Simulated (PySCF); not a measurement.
## Run report: SiH₂S₂, geometry relaxation

The run: geometry relaxation of SiH₂S₂, SMILES S[Si]S. Method and program: HF/6-31G, RHF (PySCF 2.14.0).

The geometry comes from this level: PBE0-D4/def2-TZVP. Figures and captions count atoms from 1; the log counts them from 0 in places.

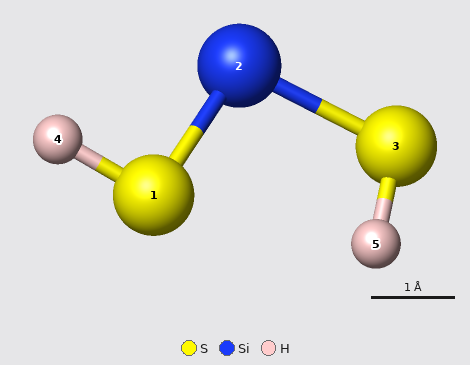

Fig. 1: The starting structure (ball-and-stick view, seen at an oblique angle; atoms are numbered from 1 in the order of the input).

## Input file (job.py)
```python
# S[Si]S
from pyscf import gto
from pyscf.geomopt.geometric_solver import kernel as optimise

mol = gto.M(
    atom='''
S     -1.210748    -1.934702    -1.022720
Si    -1.238149     1.830956     0.449377
S      2.695694     2.111391     1.387437
H     -3.693848    -1.969473    -1.559213
H      3.541536    -0.177445     0.666884
''',
    unit='bohr',
    max_memory=1860,
    basis='6-31g',
    verbose=3,
)

calc0 = mol.RHF()
calc0.conv_tol = 1e-10
converged, mol_eq = optimise(calc0, maxsteps=60, convergence_set='GAU_TIGHT')
print('converged:', converged)
print(mol_eq.tostring())

calc0.reset(mol_eq)
mol = mol_eq
calc0.kernel()
if not calc0.converged:
    calc0 = calc0.newton().run(calc0.mo_coeff, calc0.mo_occ)
e_tot = calc0.e_tot
print('Final energy', e_tot)
```

Hardware: 1 thread of Arm Neoverse V1, 24 GiB of memory available, shared host.

Launch command:
```bash
OMP_NUM_THREADS=1 python job.py
```

## Log
```
#|     Arguments passed to driver run_optimizer():      |#
convergence_set           GAU_TIGHT
customengine              <pyscf.geomopt.geometric_solver.PySCFEngine object>
maxiter                   60
----------------------------------------------------------
Custom engine selected.
Bonds will be generated from interatomic distances less than 1.20 times sum of covalent radii
15 internal coordinates being used (instead of 15 Cartesians)
Internal coordinate system (atoms numbered from 1):
Distance 1-2
Distance 1-4
Distance 2-3
Distance 3-5
Angle 2-1-4
Angle 1-2-3
Angle 2-3-5
Dihedral 4-1-2-3
Dihedral 1-2-3-5
Translation-X 1-5
Translation-Y 1-5
Translation-Z 1-5
Rotation-A 1-5
Rotation-B 1-5
Rotation-C 1-5
<class 'geometric.internal.Distance'> : 4
<class 'geometric.internal.Angle'> : 3
<class 'geometric.internal.Dihedral'> : 2
<class 'geometric.internal.TranslationX'> : 1
<class 'geometric.internal.TranslationY'> : 1
<class 'geometric.internal.TranslationZ'> : 1
<class 'geometric.internal.RotationA'> : 1
<class 'geometric.internal.RotationB'> : 1
<class 'geometric.internal.RotationC'> : 1
> ===== Optimization Info: ====
> Job type: Energy minimization
> Maximum number of optimization cycles: 60
> Initial / maximum trust radius (Angstrom): 0.100 / 0.300
> Convergence Criteria:
> Will converge when all 5 criteria are reached:
>  |Delta-E| < 1.00e-06
>  RMS-Grad  < 1.00e-05
>  Max-Grad  < 1.50e-05
>  RMS-Disp  < 4.00e-05
>  Max-Disp  < 6.00e-05
> === End Optimization Info ===

Geometry optimization cycle 1
Cartesian coordinates (Angstrom)
 Atom        New coordinates             dX        dY        dZ
   S  -0.640700  -1.023800  -0.541200    0.000000  0.000000  0.000000
  Si  -0.655200   0.968900   0.237800    0.000000 -0.000000  0.000000
   S   1.426500   1.117300   0.734200    0.000000  0.000000  0.000000
   H  -1.954700  -1.042200  -0.825100    0.000000  0.000000  0.000000
   H   1.874100  -0.093900   0.352900    0.000000  0.000000  0.000000
converged SCF energy = -1085.01699729868
--------------- RHF_Scanner gradients ---------------
         x                y                z
0 S     0.0056461674     0.0297149013     0.0128520200
1 Si     0.0262537843    -0.0362068946    -0.0086853473
2 S    -0.0270205621    -0.0042933480    -0.0073710302
3 H     0.0035292656     0.0084086017     0.0040423568
4 H    -0.0084086552     0.0023767395    -0.0008379993
----------------------------------------------
cycle 1: E = -1085.0169973  dE = -1085.02  norm(grad) = 0.0643047
Step    0 : Gradient = 2.876e-02/4.556e-02 (rms/max) Energy = -1085.0169972987
Hessian Eigenvalues: 2.30000e-02 2.30000e-02 5.00000e-02 ... 2.50000e-01 2.59182e-01 2.60697e-01

Geometry optimization cycle 2
Cartesian coordinates (Angstrom)
 Atom        New coordinates             dX        dY        dZ
   S  -0.731970  -1.047956  -0.569905   -0.091270 -0.024156 -0.028705
  Si  -0.654178   0.992541   0.247298    0.001022  0.023641  0.009498
   S   1.479361   1.141311   0.754743    0.052862  0.024011  0.020543
   H  -2.047141  -1.106827  -0.869910   -0.092440 -0.064626 -0.044810
   H   2.003926  -0.052769   0.396374    0.129826  0.041131  0.043474
converged SCF energy = -1085.0249240788
--------------- RHF_Scanner gradients ---------------
         x                y                z
0 S     0.0000903922     0.0150125825     0.0059122978
1 Si     0.0138916459    -0.0188759564    -0.0044851693
2 S    -0.0114475060     0.0014236248    -0.0018496005
3 H     0.0006055759     0.0020318181     0.0009242918
4 H    -0.0031401080     0.0004079309    -0.0005018197
----------------------------------------------
cycle 2: E = -1085.02492408  dE = -0.00792678  norm(grad) = 0.0313346
Step    1 : Displace = 9.934e-02/1.430e-01 (rms/max) Trust = 1.000e-01 (=) Grad = 1.401e-02/2.386e-02 (rms/max) E (change) = -1085.0249240788 (-7.927e-03) Quality = 0.939
Hessian Eigenvalues: 2.30000e-02 2.30000e-02 5.00000e-02 ... 2.58994e-01 2.60532e-01 3.18898e-01

Geometry optimization cycle 3
Cartesian coordinates (Angstrom)
 Atom        New coordinates             dX        dY        dZ
   S  -0.747136  -1.045294  -0.572126   -0.015167  0.002662 -0.002221
  Si  -0.685470   1.046390   0.261863   -0.031292  0.053849  0.014565
   S   1.497695   1.131062   0.754545    0.018334 -0.010249 -0.000198
   H  -2.057886  -1.146408  -0.887663   -0.010746 -0.039581 -0.017753
   H   2.042796  -0.059450   0.401982    0.038870 -0.006681  0.005608
converged SCF energy = -1085.02698101316
--------------- RHF_Scanner gradients ---------------
         x                y                z
0 S     0.0008638604     0.0033129104     0.0014821268
1 Si     0.0010267124    -0.0031158903    -0.0010068699
2 S    -0.0032769401    -0.0004648933    -0.0008722338
3 H     0.0001460977     0.0008017934     0.0003454389
4 H     0.0012402697    -0.0005339202     0.0000515380
----------------------------------------------
cycle 3: E = -1085.02698101  dE = -0.00205693  norm(grad) = 0.00632612
Step    2 : Displace = 4.089e-02/6.396e-02 (rms/max) Trust = 1.414e-01 (+) Grad = 2.829e-03/3.731e-03 (rms/max) E (change) = -1085.0269810132 (-2.057e-03) Quality = 1.110
Hessian Eigenvalues: 2.30000e-02 2.30000e-02 5.00000e-02 ... 2.60524e-01 2.60857e-01 3.16505e-01

Geometry optimization cycle 4
Cartesian coordinates (Angstrom)
 Atom        New coordinates             dX        dY        dZ
   S  -0.751957  -1.047713  -0.574091   -0.004821 -0.002419 -0.001965
  Si  -0.680850   1.057897   0.267349    0.004620  0.011506  0.005486
   S   1.511457   1.136732   0.759670    0.013762  0.005670  0.005125
   H  -2.061327  -1.160742  -0.894012   -0.003441 -0.014334 -0.006349
   H   2.032676  -0.059874   0.399684   -0.010120 -0.000424 -0.002298
converged SCF energy = -1085.02711267097
--------------- RHF_Scanner gradients ---------------
         x                y                z
0 S    -0.0001423735     0.0006841627     0.0002385294
1 Si     0.0004349963    -0.0006081868    -0.0001471825
2 S    -0.0002516686    -0.0001415992    -0.0001085404
3 H    -0.0001036329    -0.0001516405    -0.0000812916
4 H     0.0000626787     0.0002172638     0.0000984850
----------------------------------------------
cycle 4: E = -1085.02711267  dE = -0.000131658  norm(grad) = 0.00114994
Step    3 : Displace = 1.288e-02/1.594e-02 (rms/max) Trust = 2.000e-01 (+) Grad = 5.143e-04/7.621e-04 (rms/max) E (change) = -1085.0271126710 (-1.317e-04) Quality = 1.068
Hessian Eigenvalues: 2.30000e-02 2.30000e-02 5.00000e-02 ... 2.60503e-01 2.62942e-01 3.41241e-01

Geometry optimization cycle 5
Cartesian coordinates (Angstrom)
 Atom        New coordinates             dX        dY        dZ
   S  -0.749586  -1.047808  -0.573627    0.002371 -0.000095  0.000465
  Si  -0.681951   1.060594   0.268176   -0.001101  0.002698  0.000828
   S   1.511979   1.136613   0.759733    0.000521 -0.000119  0.000063
   H  -2.058702  -1.161081  -0.893595    0.002625 -0.000339  0.000417
   H   2.028260  -0.062019   0.397912   -0.004416 -0.002145 -0.001772
converged SCF energy = -1085.02711684015
--------------- RHF_Scanner gradients ---------------
         x                y                z
0 S    -0.0000787561     0.0000839382     0.0000163736
1 Si     0.0000207737    -0.0000419829    -0.0000121036
2 S    -0.0000105257    -0.0000031147    -0.0000034423
3 H     0.0000129054    -0.0000469589    -0.0000157186
4 H     0.0000556027     0.0000081182     0.0000148908
----------------------------------------------
cycle 5: E = -1085.02711684  dE = -4.16919e-06  norm(grad) = 0.000148281
Step    4 : Displace = 3.154e-03/5.233e-03 (rms/max) Trust = 2.828e-01 (+) Grad = 6.631e-05/1.163e-04 (rms/max) E (change) = -1085.0271168402 (-4.169e-06) Quality = 1.152
Hessian Eigenvalues: 2.30000e-02 2.30000e-02 5.00000e-02 ... 2.60747e-01 2.65709e-01 3.17652e-01

Geometry optimization cycle 6
Cartesian coordinates (Angstrom)
 Atom        New coordinates             dX        dY        dZ
   S  -0.748692  -1.047854  -0.573457    0.000894 -0.000046  0.000170
  Si  -0.682053   1.060927   0.268285   -0.000102  0.000332  0.000109
   S   1.511939   1.136578   0.759711   -0.000040 -0.000035 -0.000022
   H  -2.057885  -1.160806  -0.893315    0.000817  0.000275  0.000280
   H   2.026691  -0.062545   0.397375   -0.001569 -0.000526 -0.000537
converged SCF energy = -1085.02711703817
--------------- RHF_Scanner gradients ---------------
         x                y                z
0 S    -0.0000069621    -0.0000044979    -0.0000032316
1 Si    -0.0000114633     0.0000104066     0.0000016709
2 S     0.0000098040     0.0000003261     0.0000021930
3 H     0.0000010773    -0.0000049915    -0.0000017311
4 H     0.0000075441    -0.0000012434     0.0000010989
----------------------------------------------
cycle 6: E = -1085.02711704  dE = -1.9802e-07  norm(grad) = 2.26145e-05
Step    5 : Displace = 9.810e-04/1.742e-03 (rms/max) Trust = 3.000e-01 (+) Grad = 1.011e-05/1.557e-05 (rms/max) E (change) = -1085.0271170382 (-1.980e-07) Quality = 1.078
Hessian Eigenvalues: 2.30000e-02 2.30000e-02 5.00000e-02 ... 2.60753e-01 2.64189e-01 3.10330e-01

Geometry optimization cycle 7
Cartesian coordinates (Angstrom)
 Atom        New coordinates             dX        dY        dZ
   S  -0.748597  -1.047853  -0.573436    0.000095  0.000001  0.000020
  Si  -0.682037   1.060904   0.268279    0.000016 -0.000023 -0.000005
   S   1.511905   1.136575   0.759703   -0.000034 -0.000003 -0.000008
   H  -2.057802  -1.160742  -0.893272    0.000083  0.000064  0.000043
   H   2.026530  -0.062584   0.397326   -0.000161 -0.000039 -0.000049
converged SCF energy = -1085.02711704124
--------------- RHF_Scanner gradients ---------------
         x                y                z
0 S    -0.0000001611    -0.0000012550    -0.0000005261
1 Si    -0.0000023259     0.0000011096    -0.0000000531
2 S     0.0000021503     0.0000003105     0.0000005733
3 H     0.0000000963     0.0000001016     0.0000000594
4 H     0.0000002403    -0.0000002667    -0.0000000535
----------------------------------------------
cycle 7: E = -1085.02711704  dE = -3.06363e-09  norm(grad) = 3.70477e-06
Step    6 : Displace = 1.041e-04/1.729e-04 (rms/max) Trust = 3.000e-01 (=) Grad = 1.657e-06/2.578e-06 (rms/max) E (change) = -1085.0271170412 (-3.064e-09) Quality = 1.070
Hessian Eigenvalues: 2.30000e-02 2.30000e-02 4.99989e-02 ... 2.60720e-01 2.63230e-01 3.09779e-01

Geometry optimization cycle 8
Cartesian coordinates (Angstrom)
 Atom        New coordinates             dX        dY        dZ
   S  -0.748594  -1.047851  -0.573435    0.000003  0.000003  0.000002
  Si  -0.682034   1.060901   0.268279    0.000003 -0.000003 -0.000001
   S   1.511900   1.136574   0.759702   -0.000005 -0.000001 -0.000001
   H  -2.057799  -1.160741  -0.893271    0.000003  0.000001  0.000001
   H   2.026526  -0.062584   0.397325   -0.000004  0.000000 -0.000001
converged SCF energy = -1085.02711704127
--------------- RHF_Scanner gradients ---------------
         x                y                z
0 S     0.0000000606     0.0000000845     0.0000000455
1 Si    -0.0000004689    -0.0000001136    -0.0000001441
2 S     0.0000003549     0.0000000568     0.0000000980
3 H    -0.0000000771     0.0000000279    -0.0000000046
4 H     0.0000001305    -0.0000000557     0.0000000052
----------------------------------------------
cycle 8: E = -1085.02711704  dE = -3.27418e-11  norm(grad) = 6.57364e-07
```

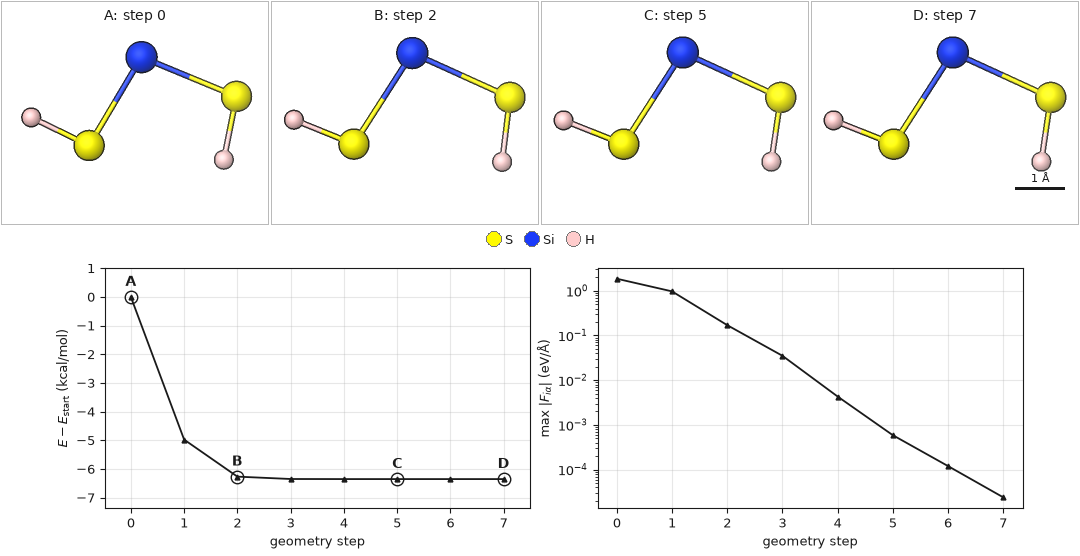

Fig. 2: Frames of the relaxation (ball-and-stick view, seen at a tilt) above the curves, on which the letters mark them (steps are counted from 0).

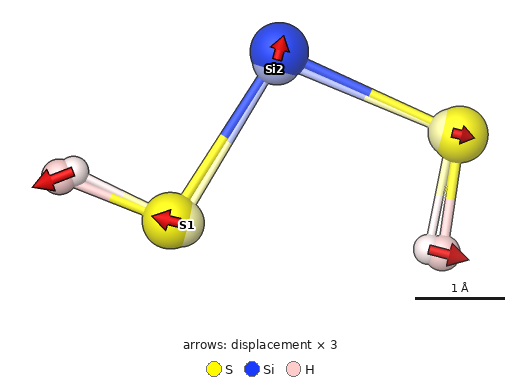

Fig. 3: Start (faint) and end (solid) with the displacements as red arrows, magnified 3 times (ball-and-stick view, seen at a tilt). The two geometries are laid on each other by the best rigid fit. Over 7 geometry steps the energy falls by 6.35 kcal/mol. Largest force component: 1.9 eV/Å at the start, under 0.0001 eV/Å at the end. The atom that moves furthest after the best rigid fit is H4 (0.17 Å). Largest moves by element: H 0.17 Å, S 0.12 Å, Si 0.10 Å. Among the contacts that change: S1–Si2 2.140 → 2.272 Å, Si2–S3 2.145 → 2.250 Å, S1–H4 1.344 → 1.352 Å, S3–H5 1.346 → 1.354 Å. Among the angles that change: Si2–S1–H4 94.8° → 101.2°, Si2–S3–H5 101.2° → 106.4°. (Atoms are counted from 1 in the order of the input.)

```
Step    7 : Displace = 4.532e-06/5.161e-06 (rms/max) Trust = 3.000e-01 (=) Grad = 2.940e-07/5.035e-07 (rms/max) E (change) = -1085.0271170413 (-3.274e-11) Quality = 1.242
Hessian Eigenvalues: 2.30000e-02 2.30000e-02 4.99989e-02 ... 2.60720e-01 2.63230e-01 3.09779e-01
Converged! =D

converged: True
S          -0.74859357       -1.04785078       -0.57343457
Si         -0.68203448        1.06090086        0.26827877
S           1.51189999        1.13657401        0.75970168
H          -2.05779854       -1.16074054       -0.89327119
H           2.02652592       -0.06258364        0.39732513
converged SCF energy = -1085.02711704126
Final energy -1085.027117041264
```

## Trajectory as extended XYZ (Å, eV, eV/Å), 8 frames, from step=0 to step=7
```
5
Properties=species:S:1:pos:R:3:forces:R:3 step=0 energy=-29524.81660
S    -0.6407   -1.0238   -0.5412   -0.2903  -1.5280  -0.6609
Si   -0.6552    0.9689    0.2378   -1.3500   1.8618   0.4466
S     1.4265    1.1173    0.7342    1.3895   0.2208   0.3790
H    -1.9547   -1.0422   -0.8251   -0.1815  -0.4324  -0.2079
H     1.8741   -0.0939    0.3529    0.4324  -0.1222   0.0431
5
Properties=species:S:1:pos:R:3:forces:R:3 step=1 energy=-29525.03230
S    -0.7320   -1.0480   -0.5699   -0.0046  -0.7720  -0.3040
Si   -0.6542    0.9925    0.2473   -0.7143   0.9706   0.2306
S     1.4794    1.1413    0.7547    0.5887  -0.0732   0.0951
H    -2.0471   -1.1068   -0.8699   -0.0311  -0.1045  -0.0475
H     2.0039   -0.0528    0.3964    0.1615  -0.0210   0.0258
5
Properties=species:S:1:pos:R:3:forces:R:3 step=2 energy=-29525.08827
S    -0.7471   -1.0453   -0.5721   -0.0444  -0.1704  -0.0762
Si   -0.6855    1.0464    0.2619   -0.0528   0.1602   0.0518
S     1.4977    1.1311    0.7545    0.1685   0.0239   0.0449
H    -2.0579   -1.1464   -0.8877   -0.0075  -0.0412  -0.0178
H     2.0428   -0.0595    0.4020   -0.0638   0.0275  -0.0027
5
Properties=species:S:1:pos:R:3:forces:R:3 step=3 energy=-29525.09185
S    -0.7520   -1.0477   -0.5741    0.0073  -0.0352  -0.0123
Si   -0.6808    1.0579    0.2673   -0.0224   0.0313   0.0076
S     1.5115    1.1367    0.7597    0.0129   0.0073   0.0056
H    -2.0613   -1.1607   -0.8940    0.0053   0.0078   0.0042
H     2.0327   -0.0599    0.3997   -0.0032  -0.0112  -0.0051
5
Properties=species:S:1:pos:R:3:forces:R:3 step=4 energy=-29525.09196
S    -0.7496   -1.0478   -0.5736    0.0040  -0.0043  -0.0008
Si   -0.6820    1.0606    0.2682   -0.0011   0.0022   0.0006
S     1.5120    1.1366    0.7597    0.0005   0.0002   0.0002
H    -2.0587   -1.1611   -0.8936   -0.0007   0.0024   0.0008
H     2.0283   -0.0620    0.3979   -0.0029  -0.0004  -0.0008
5
Properties=species:S:1:pos:R:3:forces:R:3 step=5 energy=-29525.09197
S    -0.7487   -1.0479   -0.5735    0.0004   0.0002   0.0002
Si   -0.6821    1.0609    0.2683    0.0006  -0.0005  -0.0001
S     1.5119    1.1366    0.7597   -0.0005   0.0000  -0.0001
H    -2.0579   -1.1608   -0.8933   -0.0001   0.0003   0.0001
H     2.0267   -0.0625    0.3974   -0.0004   0.0001  -0.0001
5
Properties=species:S:1:pos:R:3:forces:R:3 step=6 energy=-29525.09197
S    -0.7486   -1.0479   -0.5734    0.0000   0.0001   0.0000
Si   -0.6820    1.0609    0.2683    0.0001  -0.0001   0.0000
S     1.5119    1.1366    0.7597   -0.0001   0.0000   0.0000
H    -2.0578   -1.1607   -0.8933    0.0000   0.0000   0.0000
H     2.0265   -0.0626    0.3973    0.0000   0.0000   0.0000
5
Properties=species:S:1:pos:R:3:forces:R:3 step=7 energy=-29525.09197
S    -0.7486   -1.0479   -0.5734    0.0000   0.0000   0.0000
Si   -0.6820    1.0609    0.2683    0.0000   0.0000   0.0000
S     1.5119    1.1366    0.7597    0.0000   0.0000   0.0000
H    -2.0578   -1.1607   -0.8933    0.0000   0.0000   0.0000
H     2.0265   -0.0626    0.3973    0.0000   0.0000   0.0000
```

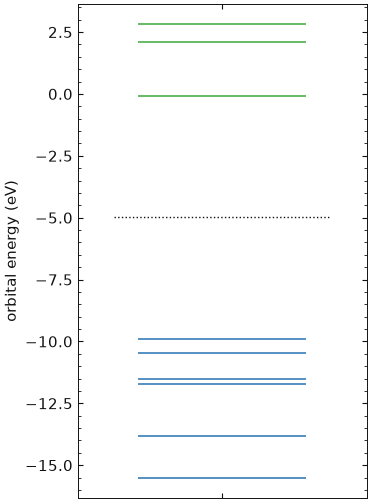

Fig. 4: Orbital energies near the frontier; the dotted line parts filled from empty levels, and levels within 0.02 eV of each other stand side by side. Highest filled −9.91 eV, lowest empty −0.07 eV, 9.84 eV apart.

## Summary

| quantity | value |
| --- | --- |
| outcome | converged |
| total energy | −1085.027117 hartree |
| basis functions | 43 |
| HOMO | −9.91 eV |
| LUMO | −0.07 eV |
| dipole moment | 2.38 D |
| wall time | 22 s |
| peak memory | 0.14 GiB |
